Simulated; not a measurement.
# 1T-VO₂ 4 layers from above and from the side

1T-VO₂ 4 layers; a = 2.867 Å in the plane. This is the relaxed structure, by PBE with D3(BJ) dispersion.

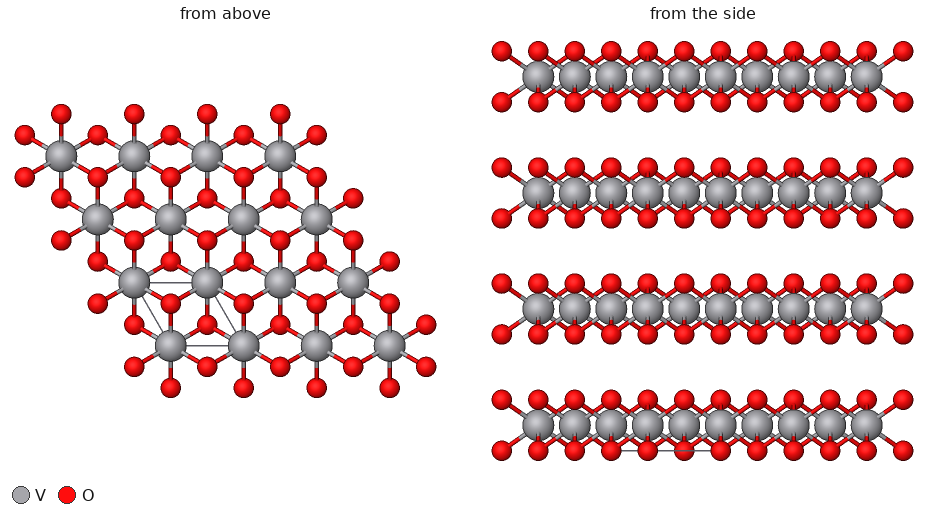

Four layers lie on one another. The gap between them, from the highest nuclei of one to the lowest of the next, measures 2.56 or 2.57 Å, and no bonds cross it. The closest atoms on its two sides are 3.06 Å apart. Each V has six O neighbours, 1.93–1.94 Å away, at the corners of a distorted octahedron. Seen from above, the upper and lower neighbours of V show at different places, turned by about 60°, which tells the octahedron from a prism.

Cost of the run (cell relaxation, PBE-D3(BJ), spin-polarised, VO2, 12 atoms, k-mesh 12×12×1, cutoff 420 eV): 6.1 min of wall time on 4 threads of Arm Neoverse V2, shared host.
